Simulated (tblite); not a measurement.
**Geometry relaxation of C$_{4}$H$_{8}$F$_{2}$OSi (part 1 of 2)**

System: C$_{4}$H$_{8}$F$_{2}$OSi.
Method: GFN2-xTB geometry optimisation, gas phase (tblite 0.8.0).

It belongs to a series of runs on one base structure; here: H on Si replaced by OCH3.

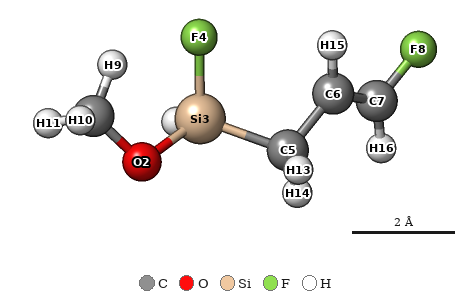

**Figure 1.** The structure as given in the input (ball-and-stick view, seen at a tilt; atoms are numbered from 1 in the order of the input).

## Results in brief

| quantity | value |
| --- | --- |
| outcome | converged |
| total energy | −761.4463 eV |
| hardware | 1 CPU thread, shared host |
| wall time | 0.78 s |
| peak memory | 0.18 GiB |

## Input
```
{"job": {"kind": "relax", "xc": "GFN2-xTB", "basis": "xTB"}, "charge": 0, "multiplicity": 1}
C     -3.036500     0.333900     0.034800
O     -2.135100    -0.639900     0.408000
Si    -0.601700    -0.159700    -0.181600
F     -0.610800     1.533200    -0.273800
C      0.799500    -0.641000     0.935800
C      1.925300     0.278600     0.610700
C      3.082100    -0.203000     0.175500
F      4.105700     0.642500    -0.099200
H     -2.466600     1.204500    -0.340600
H     -3.715200     0.642500     0.868800
H     -3.611500    -0.046800    -0.845800
H     -0.485500    -0.722900    -1.534300
H      0.523600    -0.622000     2.022000
H      1.134700    -1.677000     0.695700
H      1.826200     1.362500     0.735500
H      3.258100    -1.276400     0.044500
```

The first line tells a small driver script what to run in tblite; the rest is the geometry in Å.

Command:
```bash
OMP_NUM_THREADS=1 python <driver script> task.json out
```

## Output
```
step      E/eV     max force
  0    -760.54380    2.779
  1    -760.80329    1.393
  2    -760.93425    1.272
  3    -761.01514    1.089
  4    -761.09362    0.740
  5    -761.13454    0.524
  6    -761.19621    0.653
  7    -761.22909    0.583
  8    -761.25326    0.397
  9    -761.27530    0.335
 10    -761.29510    0.364
 11    -761.31243    0.327
 12    -761.32383    0.236
 13    -761.33093    0.202
 14    -761.33749    0.212
 15    -761.34438    0.223
 16    -761.35069    0.228
 17    -761.35627    0.213
 18    -761.36208    0.199
 19    -761.36872    0.210
 20    -761.37512    0.186
 21    -761.37950    0.140
 22    -761.38223    0.132
 23    -761.38464    0.114
 24    -761.38699    0.124
 25    -761.38951    0.142
 26    -761.39262    0.154
 27    -761.39618    0.156
 28    -761.39981    0.168
 29    -761.40347    0.168
 30    -761.40717    0.150
 31    -761.41098    0.125
 32    -761.41463    0.141
 33    -761.41739    0.114
 34    -761.41911    0.095
 35    -761.42027    0.082
 36    -761.42124    0.071
 37    -761.42209    0.073
 38    -761.42276    0.072
 39    -761.42325    0.063
 40    -761.42367    0.052
 41    -761.42404    0.041
 42    -761.42435    0.037
 43    -761.42456    0.040
 44    -761.42479    0.038
 45    -761.42498    0.031
 46    -761.42517    0.029
 47    -761.42535    0.037
 48    -761.42550    0.033
 49    -761.42561    0.020
 50    -761.42567    0.018
 51    -761.42572    0.019
 52    -761.42580    0.024
 53    -761.42590    0.025
 54    -761.42599    0.030
 55    -761.42608    0.030
 56    -761.42618    0.026
 57    -761.42636    0.039
 58    -761.42661    0.048
 59    -761.42691    0.043
 60    -761.42716    0.033
 61    -761.42735    0.032
 62    -761.42755    0.037
 63    -761.42777    0.037
 64    -761.42801    0.039
 65    -761.42826    0.038
 66    -761.42856    0.038
 67    -761.42899    0.045
 68    -761.42951    0.049
 69    -761.42996    0.048
 70    -761.43028    0.049
 71    -761.43058    0.045
 72    -761.43092    0.038
 73    -761.43125    0.034
 74    -761.43148    0.031
 75    -761.43165    0.047
 76    -761.43187    0.060
 77    -761.43224    0.058
 78    -761.43280    0.046
 79    -761.43318    0.044
 80    -761.43361    0.053
 81    -761.43415    0.069
 82    -761.43492    0.074
 83    -761.43554    0.081
 84    -761.43617    0.069
 85    -761.43659    0.053
 86    -761.43712    0.055
 87    -761.43745    0.062
 88    -761.43793    0.062
 89    -761.43829    0.045
 90    -761.43857    0.040
 91    -761.43896    0.047
 92    -761.43935    0.062
 93    -761.43968    0.090
 94    -761.44007    0.060
 95    -761.44064    0.052
 96    -761.44124    0.086
 97    -761.44181    0.071
 98    -761.44248    0.051
 99    -761.44276    0.030
100    -761.44287    0.023
101    -761.44294    0.019
102    -761.44301    0.019
103    -761.44307    0.018
104    -761.44313    0.023
105    -761.44322    0.029
106    -761.44334    0.032
107    -761.44346    0.030
108    -761.44356    0.024
109    -761.44363    0.022
110    -761.44370    0.021
111    -761.44376    0.018
112    -761.44381    0.017
113    -761.44387    0.022
114    -761.44395    0.020
115    -761.44404    0.019
116    -761.44411    0.018
117    -761.44416    0.016
118    -761.44419    0.013
119    -761.44422    0.013
120    -761.44425    0.017
121    -761.44428    0.017
122    -761.44431    0.016
123    -761.44436    0.018
124    -761.44444    0.021
125    -761.44456    0.030
126    -761.44468    0.031
127    -761.44477    0.019
128    -761.44483    0.015
129    -761.44489    0.021
130    -761.44497    0.034
131    -761.44508    0.043
132    -761.44522    0.040
133    -761.44540    0.035
134    -761.44558    0.033
135    -761.44576    0.035
136    -761.44590    0.033
137    -761.44600    0.029
138    -761.44608    0.021
139    -761.44614    0.030
140    -761.44619    0.018
141    -761.44624    0.012
142    -761.44629    0.012
143    -761.44631    0.013
144    -761.44634    0.009
```

## Trajectory as extended XYZ (Å, eV, eV/Å), 14 of the 145 frames kept, from step=0 to step=144
```
16
Properties=species:S:1:pos:R:3:forces:R:3 step=0 energy=-760.54380
C    -3.0365    0.3339    0.0348   -1.3700   1.0090  -1.0160
O    -2.1351   -0.6399    0.4080    2.7000   0.6210  -0.2160
Si   -0.6017   -0.1597   -0.1816   -1.6640   0.0150   0.0630
F    -0.6108    1.5332   -0.2738    0.4960  -1.7540   0.0400
C     0.7995   -0.6410    0.9358    0.4140  -0.5660   0.7290
C     1.9253    0.2786    0.6107    0.5950   0.0550   0.2770
C     3.0821   -0.2030    0.1755   -0.3490   0.2190   0.2200
F     4.1057    0.6425   -0.0992   -0.1470  -0.6080  -0.0760
H    -2.4666    1.2045   -0.3406   -1.4060  -0.0880   0.3670
H    -3.7152    0.6425    0.8688    0.5410  -0.4530  -0.6440
H    -3.6115   -0.0468   -0.8458   -0.0280   0.2600   0.7550
H    -0.4855   -0.7229   -1.5343    0.0250   0.4420   0.1830
H     0.5236   -0.6220    2.0220    0.3080   0.1170  -0.8730
H     1.1347   -1.6770    0.6957   -0.3520   0.6800   0.3030
H     1.8262    1.3625    0.7355   -0.1340  -0.5900   0.0030
H     3.2581   -1.2764    0.0445    0.3700   0.6410  -0.1160
16
Properties=species:S:1:pos:R:3:forces:R:3 step=11 energy=-761.31243
C    -3.1587    0.3977    0.0126    0.1690  -0.2280   0.0250
O    -2.0507   -0.3964    0.3838    0.1190   0.0320   0.0560
Si   -0.5719   -0.1990   -0.2340    0.1800  -0.0890   0.0680
F    -0.4314    1.4023   -0.3648    0.0580   0.2820  -0.1540
C     0.8375   -0.6906    0.9632   -0.0790   0.0680  -0.1420
C     1.9792    0.2270    0.6655    0.0430  -0.1300   0.0290
C     3.1332   -0.2025    0.1878   -0.1910  -0.0010   0.0350
F     4.1529    0.6146   -0.1417   -0.0880   0.0180   0.0790
H    -2.8411    1.3668   -0.3631   -0.0140   0.0990   0.0830
H    -3.7900    0.5130    0.8873   -0.0800   0.0400   0.0740
H    -3.6967   -0.1178   -0.7735   -0.2300  -0.0970  -0.1530
H    -0.4248   -0.6491   -1.6174    0.0150  -0.0200   0.1720
H     0.5350   -0.5727    2.0088   -0.0140  -0.0050  -0.1710
H     1.1542   -1.7245    0.8166   -0.1060   0.0980   0.0380
H     1.7943    1.2804    0.8160    0.1360  -0.0360   0.0030
H     3.3713   -1.2403    0.0091    0.0810  -0.0300  -0.0430
16
Properties=species:S:1:pos:R:3:forces:R:3 step=22 energy=-761.38223
C    -3.1970    0.3695    0.0378   -0.0120  -0.0380  -0.0020
O    -1.9945   -0.2681    0.3859    0.0710  -0.0610   0.0930
Si   -0.5359   -0.1004   -0.2718    0.0180   0.0570  -0.0700
F    -0.3249    1.4810   -0.5398   -0.0300   0.0150  -0.0160
C     0.8013   -0.6619    0.9542    0.0570   0.0200  -0.0210
C     2.0092    0.1667    0.6976   -0.0020   0.0760  -0.0080
C     3.1528   -0.2499    0.1902    0.0000  -0.0130  -0.0200
F     4.1416    0.6310   -0.0798    0.0280  -0.0670   0.0480
H    -3.0069    1.3777   -0.3301   -0.0440   0.0150   0.0330
H    -3.8223    0.4043    0.9295    0.0060   0.0490   0.0130
H    -3.7157   -0.1988   -0.7355    0.0420  -0.0370  -0.0400
H    -0.3721   -0.6749   -1.5936   -0.0380  -0.0250  -0.0880
H     0.4616   -0.5215    1.9816    0.0430   0.0030  -0.0280
H     1.0403   -1.7140    0.8162   -0.0340  -0.0170   0.0320
H     1.9084    1.2269    0.8733   -0.0280   0.0450   0.0720
H     3.4464   -1.2585   -0.0598   -0.0770  -0.0220   0.0040
16
Properties=species:S:1:pos:R:3:forces:R:3 step=33 energy=-761.41739
C    -3.1846    0.3193    0.0809   -0.0340  -0.0030   0.0080
O    -1.9093   -0.1390    0.4386    0.0280  -0.1010   0.0450
Si   -0.5148   -0.0182   -0.3525   -0.0540   0.0390  -0.0320
F    -0.3168    1.5408   -0.7332    0.0480  -0.0090   0.0120
C     0.7823   -0.5917    0.9047    0.0010   0.0290   0.0150
C     2.0331    0.1843    0.7228    0.0420   0.0510   0.0490
C     3.1520   -0.2802    0.2058    0.0180  -0.0420  -0.0060
F     4.2369    0.5070    0.0456   -0.0160  -0.0350   0.0040
H    -3.1259    1.3453   -0.2829   -0.0760  -0.0040  -0.0470
H    -3.8143    0.2800    0.9697    0.0030   0.0060   0.0090
H    -3.6128   -0.3224   -0.6916    0.0110   0.0480  -0.0210
H    -0.4302   -0.6685   -1.6487   -0.0350   0.0010  -0.0210
H     0.4113   -0.4189    1.9148   -0.0390  -0.0490   0.0220
H     0.9629   -1.6587    0.7900    0.0660   0.0190   0.0050
H     1.9898    1.2198    1.0208    0.0260   0.0820  -0.0120
H     3.3329   -1.2898   -0.1289    0.0140  -0.0330  -0.0290
16
Properties=species:S:1:pos:R:3:forces:R:3 step=44 energy=-761.42479
C    -3.1915    0.3081    0.0827    0.0180   0.0020   0.0070
O    -1.9084   -0.1361    0.4404   -0.0120  -0.0090  -0.0030
Si   -0.5176   -0.0119   -0.3595    0.0040   0.0040   0.0120
F    -0.2979    1.5429   -0.7423    0.0120   0.0130   0.0090
C     0.7885   -0.5701    0.9026   -0.0160   0.0050  -0.0210
C     2.0450    0.2058    0.7359   -0.0050  -0.0140   0.0070
C     3.1506   -0.2881    0.2142   -0.0110   0.0020   0.0020
F     4.2581    0.4650    0.0571    0.0160   0.0040  -0.0070
H    -3.1537    1.3348   -0.2828   -0.0150  -0.0010  -0.0210
H    -3.8182    0.2628    0.9732   -0.0070  -0.0240  -0.0100
H    -3.6088   -0.3340   -0.6950   -0.0090   0.0110   0.0110
H    -0.4682   -0.6587   -1.6612    0.0010   0.0000   0.0240
H     0.3959   -0.4234    1.9100    0.0340   0.0140  -0.0110
H     0.9928   -1.6328    0.7812   -0.0010   0.0150  -0.0090
H     2.0248    1.2437    1.0335   -0.0070  -0.0020   0.0020
H     3.3011   -1.2990   -0.1340   -0.0030  -0.0200   0.0080
16
Properties=species:S:1:pos:R:3:forces:R:3 step=55 energy=-761.42608
C    -3.2026    0.3004    0.0815    0.0040   0.0060  -0.0030
O    -1.9108   -0.1172    0.4372    0.0010  -0.0030   0.0110
Si   -0.5172    0.0060   -0.3569   -0.0050   0.0060  -0.0030
F    -0.2786    1.5575   -0.7414   -0.0100   0.0010   0.0080
C     0.7901   -0.5588    0.8990    0.0070   0.0020  -0.0020
C     2.0524    0.2078    0.7339    0.0060  -0.0040   0.0020
C     3.1553   -0.2968    0.2163    0.0020   0.0010  -0.0110
F     4.2726    0.4428    0.0594   -0.0080   0.0060   0.0070
H    -3.1892    1.3273   -0.2851    0.0000   0.0110  -0.0070
H    -3.8269    0.2401    0.9729   -0.0040  -0.0140  -0.0120
H    -3.6107   -0.3474   -0.6966    0.0070  -0.0080   0.0120
H    -0.4707   -0.6539   -1.6513    0.0040   0.0120  -0.0040
H     0.4086   -0.4112    1.9100    0.0010  -0.0070  -0.0020
H     0.9879   -1.6216    0.7705   -0.0070  -0.0040   0.0110
H     2.0354    1.2442    1.0374    0.0200  -0.0060  -0.0220
H     3.2969   -1.3101   -0.1308   -0.0170   0.0000   0.0130
16
Properties=species:S:1:pos:R:3:forces:R:3 step=66 energy=-761.42856
C    -3.2146    0.2784    0.0717   -0.0200   0.0050  -0.0240
O    -1.9187   -0.0967    0.4590   -0.0120  -0.0300   0.0090
Si   -0.5232    0.0472   -0.3289   -0.0300   0.0100   0.0020
F    -0.3033    1.6092   -0.6785    0.0100   0.0120  -0.0030
C     0.7951   -0.5401    0.9013    0.0210   0.0180   0.0100
C     2.0633    0.2100    0.7089    0.0340  -0.0120   0.0130
C     3.1622   -0.3283    0.2183    0.0200   0.0030  -0.0280
F     4.2900    0.3922    0.0468   -0.0080  -0.0130  -0.0140
H    -3.2253    1.3033   -0.3020   -0.0010   0.0020   0.0170
H    -3.8639    0.1988    0.9439    0.0370   0.0040   0.0000
H    -3.5825   -0.3848   -0.7131    0.0120  -0.0150  -0.0040
H    -0.4619   -0.5875   -1.6346   -0.0120   0.0120  -0.0230
H     0.4424   -0.3912    1.9225   -0.0200   0.0030  -0.0060
H     0.9782   -1.6054    0.7659   -0.0130   0.0190   0.0210
H     2.0647    1.2583    0.9709   -0.0200  -0.0320   0.0030
H     3.2898   -1.3545   -0.0960    0.0030   0.0150   0.0270
```

Hardware used: one thread of Arm Neoverse V2. The machine was shared with other jobs.
